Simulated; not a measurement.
F₄OW (SMILES [O]=[W]([F])([F])([F])[F])

The calculation's input:

```
crystal:
  periodic: [false, false, false]
  atoms:
    - {symbol: O, position_ang: [-1.647035, -0.363582, -0.280605]}
    - {symbol: W, position_ang: [-0.034216, -0.019478, -0.014500]}
    - {symbol: F, position_ang: [-0.012156, 1.089313, 1.463324]}
    - {symbol: F, position_ang: [0.299515, 1.503985, -1.005544]}
    - {symbol: F, position_ang: [0.880422, -0.928404, -1.337763]}
    - {symbol: F, position_ang: [0.555368, -1.345935, 1.128887]}
basis:
  gaussian: {orbitals: def2-TZVPP}
hamiltonian: {xc: pbe0, dispersion: d4}
output: {orbitals: {seedname: orbitals}}
```

Launched as:

```sh
dft run in.yaml --threads 2 --pin off --events-out ev --progress --plain --max-ram 32768MiB --backend cpu
```

Geometry: PBE0-D4/def2-TZVP; core potentials replace the inner electrons of W.

These are results of an electronic-structure code, RKS PBE0-D4/def2-TZVPP, not measurements.

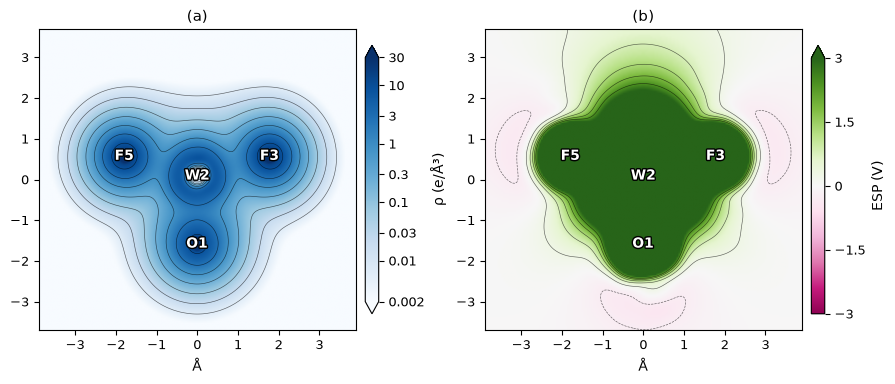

Figure 1. (a) electron density; (b) molecular electrostatic potential on the plane of atoms O1, W2 and F3.

Describe what can be read from this map.

The plane passes through O, W and F nuclei. W–O (1.67 Å): ρ at the midpoint is about 2 e/Å³. W–F (1.85 Å): ρ is about 1.2 e/Å³ halfway. In this plane, outside the dense part of the molecule, the potential is most negative (−0.4 V) near O1.

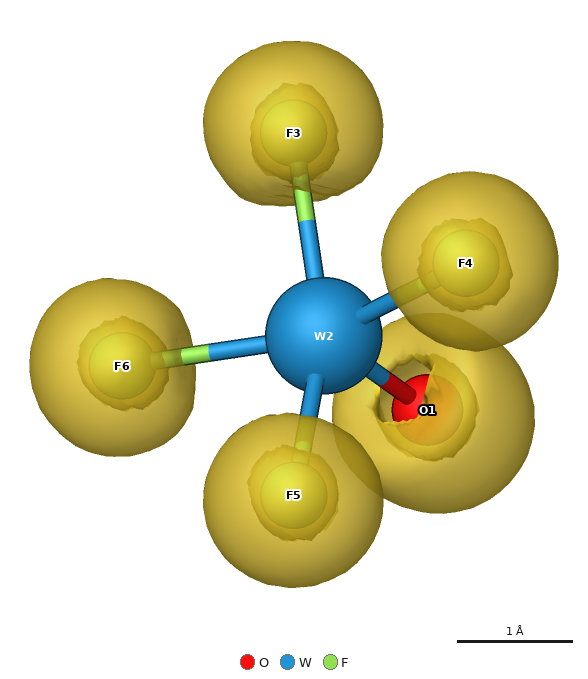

Figure 2. Isosurface of the electron localisation function at 0.75 (yellow), seen at a tilt. Core shells and regions of very low density are left out.

Describe the localisation domains.

At this value the surface marks out four regions wrapped around F (the valence shell of each) and one region wrapped around O (its valence shell).


W–O (1.67 Å): the ELF peaks at about 0.80 in the valence shell of O, 0.5 Å from its nucleus, and drops to about 0.40 between the two atoms. W–F (1.85 Å): the ELF peaks at about 0.80 in the valence shell of F, 0.5 Å from its nucleus, and drops to about 0.25 between the two atoms.

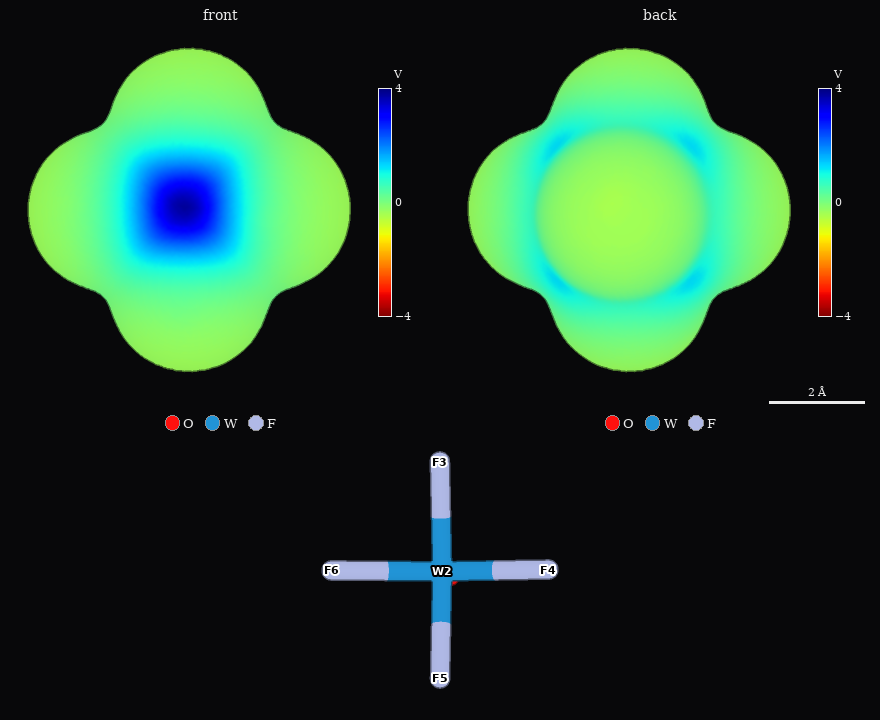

Figure 3. The electrostatic potential painted on the density surface at 0.001 e/bohr³, seen from the front and from behind; red is negative and blue positive. The bare structure is drawn below in the same view.

Describe the electrostatic potential map.

The most negative region (about −0.4 V) lies over O1, the most positive (about +3.5 V) over W2.

The PBE0-D4/def2-TZVPP single point behind this (6 atoms in its input) took 6 s of wall time on 2 threads (processor not recorded). The program was a development build.
